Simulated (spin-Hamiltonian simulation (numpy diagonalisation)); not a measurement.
# Cu²⁺: resonance fields against angle

Each point is a computed resonance of Cu²⁺ in an elongated octahedron at 9.5 GHz for one direction of the field in the zx plane. Spin S = 1/2; g⊥ = 2.0703 and g∥ = 2.1720; A(⁶³Cu) = −60.4, −24.8 and −380 MHz along x, y and z.

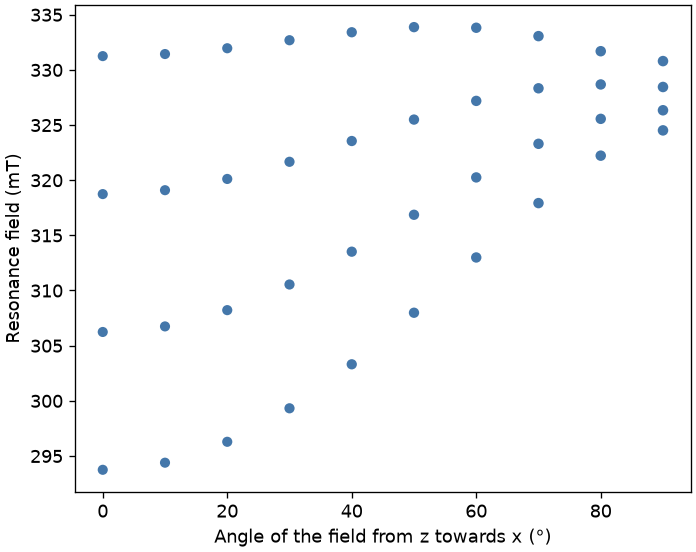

The ⁶³Cu nucleus, with spin 3/2, splits the resonance into four. With the field along z the lines run from 293.7 to 331.2 mT, so |A| = g μ_B ΔB/h = 380 MHz for a mean step of 12.50 mT. With the field along x the lines run from 324.5 to 330.8 mT, so |A| = g μ_B ΔB/h = 60.7 MHz for a mean step of 2.09 mT.
